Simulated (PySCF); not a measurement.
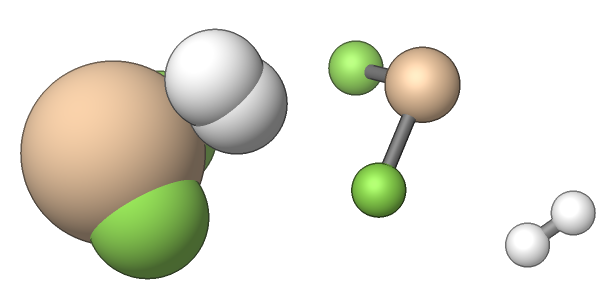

Figure made from data computed with PySCF.

The same structure drawn twice, from different directions. Colours: silicon light orange, hydrogen white, fluorine green.

Description:

It has 5 atoms: 2 fluorine, 2 hydrogen and 1 silicon (F2H2Si). Judged by distances it falls into 2 fragments: SiF2, H2. Coordination: 1 Si bent.

Run time: the PBE0-D4/def2-TZVP run behind this (5 atoms in its input) took 77 s on 4 threads of Arm Neoverse V1. The host was shared with other jobs.
